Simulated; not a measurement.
**C$_{3}$H$_{5}$ClNa (doublet): density, localisation and related maps**

The calculation's input:

```
crystal:
  periodic: [false, false, false]
  atoms:
    - {symbol: C, position_ang: [-1.608909, 0.490367, 0.542663]}
    - {symbol: C, position_ang: [-0.730980, 1.603776, 0.873081]}
    - {symbol: C, position_ang: [0.284377, 1.929680, 1.647031]}
    - {symbol: Cl, position_ang: [0.338451, -0.312319, -2.415884]}
    - {symbol: Na, position_ang: [1.330812, 1.363103, -0.966051]}
    - {symbol: H, position_ang: [-1.384621, 0.105315, -0.466162]}
    - {symbol: H, position_ang: [-1.481795, -0.333962, 1.263825]}
    - {symbol: H, position_ang: [-2.658343, 0.809111, 0.563683]}
    - {symbol: H, position_ang: [0.687942, 2.945982, 1.679973]}
    - {symbol: H, position_ang: [0.707530, 1.213701, 2.367819]}
basis:
  gaussian:
    orbitals: def2-TZVPD
magnetization:
  spin_polarized: true
  initial_magnetization: 1
hamiltonian:
  xc: {name: PBE0}
output:
  forces: true
  orbitals: {seedname: orbitals}
```

Launched as:

```sh
dft run input.yaml --threads 2 --pin off --max-ram 4350MiB --events-out events.jsonl --progress --plain --runs-dir runs
```

Geometry: PBE0-D3(BJ)/pcseg-1.

Level of theory: isolated molecule in a Gaussian basis; Kohn-Sham density functional theory, functional PBE0.

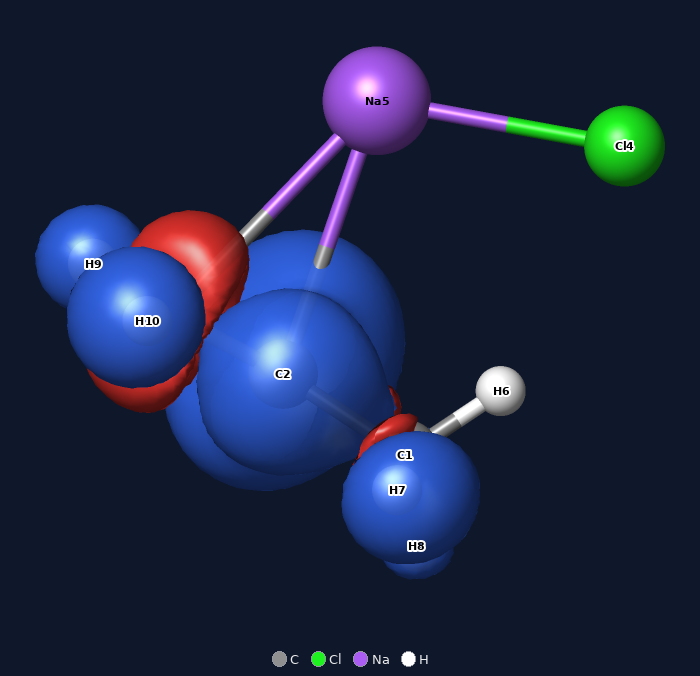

Figure 1. Isosurfaces of the spin density (α minus β) at +0.015 (blue) and −0.015 e/Å³ (red), seen across its widest extent.

Question: Describe the spin distribution.

Answer: The unpaired spin (1 electron) lies mostly on C2 (about 0.7) and C1 (about 0.1), in electrons by Hirshfeld's partition.

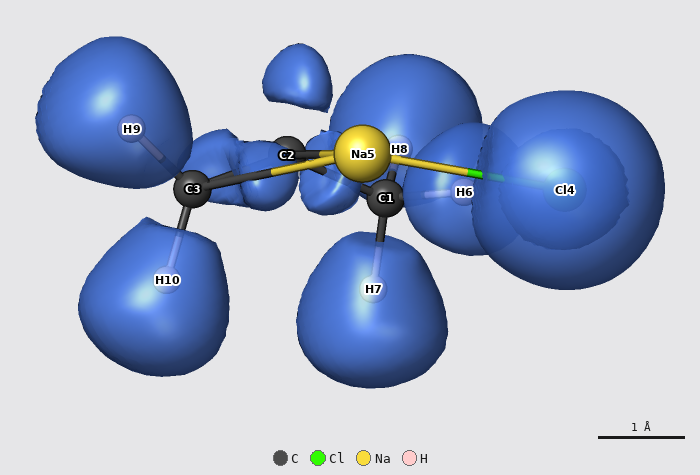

Figure 2. Isosurface of the electron localisation function at 0.8 (blue), seen from one side. Only the valence region is drawn (cores and ρ < 0.01 e/Å³ removed).

Question: Where are the electrons localised?

Answer: At this value the surface marks out two regions between bonded C–C atoms (shared pairs), five regions around hydrogen nuclei, one lobe on C, pointing away from the bonds (non-bonding electrons) and one region wrapped around Cl (its valence shell).


C–C (1.32 Å): the ELF peaks at about 0.90 between the atoms; a short, multiple covalent bond. Na–Cl (2.43 Å): the ELF peaks at about 0.85 in the valence shell of Cl, 0.8 Å from its nucleus, and falls to about 0.10 next to Na (a largely ionic contact).

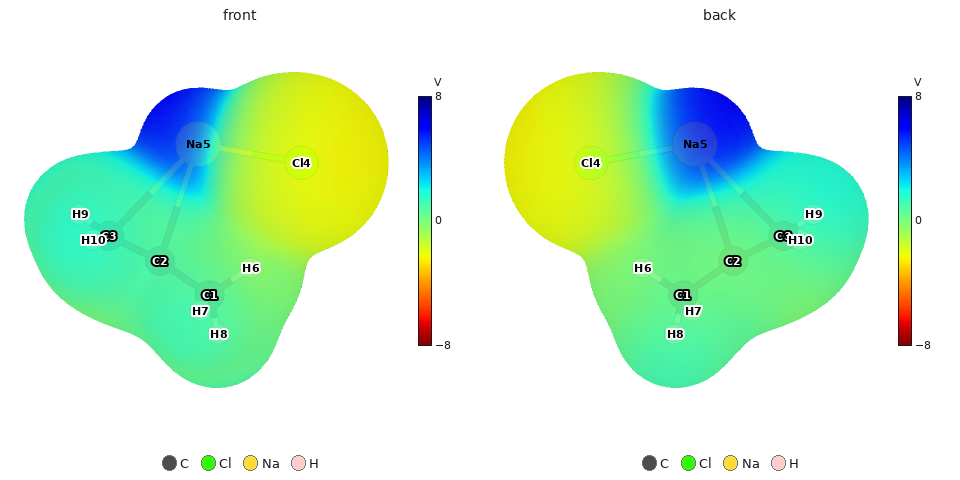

Figure 3. The electrostatic potential painted on the density surface at 0.002 e/bohr³, seen from the front and from behind; red is negative and blue positive.

Question: Which sites attract a positive test charge, and which a negative one?

Answer: A positive charge is drawn to the negative regions and a negative charge to the positive ones. The most negative region (about −2.4 V) lies over Cl4, the most positive (about +5.9 V) over Na5.

Question: How polar is the molecule by this calculation?

Answer: Its dipole moment is 7.93 D.

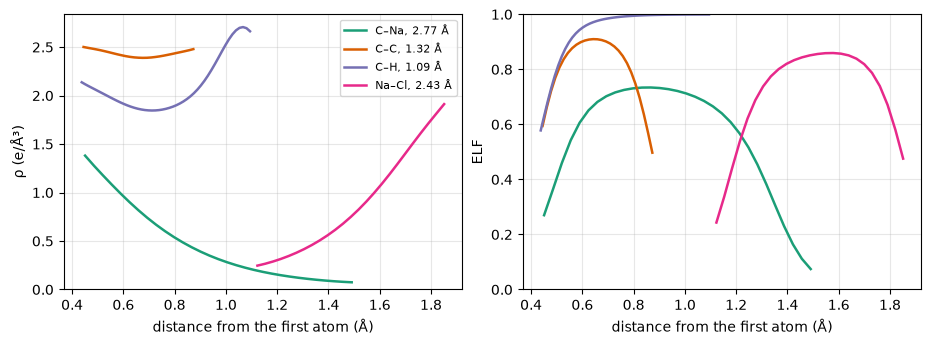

Figure 4. Total electron density and ELF along straight lines between neighbouring atoms. The curves leave out the atomic cores.

Question: What can be read from the curves?

Answer: C–Na (2.77 Å): the density is about 0.09 e/Å³ at the midpoint; the ELF peaks at about 0.75 in the valence shell of C, 0.9 Å from its nucleus, and is about 0.25 at the midpoint.
C–C (1.32 Å): ρ at the midpoint is about 2.4 e/Å³; the ELF peaks at about 0.90 between the atoms: a short, multiple covalent bond.
C–H (1.09 Å): ρ at the midpoint is about 2 e/Å³; the ELF climbs to about 1 towards the hydrogen, as it does in any bond to H: a covalent bond by its length.
Na–Cl (2.43 Å): the density is about 0.31 e/Å³ at the midpoint; the ELF peaks at about 0.85 in the valence shell of Cl, 0.8 Å from its nucleus, and falls to about 0.10 next to Na: a largely ionic contact.

The run behind this (10 atoms in its input) took 29 s on 2 threads of Intel Xeon at 2.5 GHz (Skylake/Cascade Lake). The host was shared with other jobs. The program was a development build.
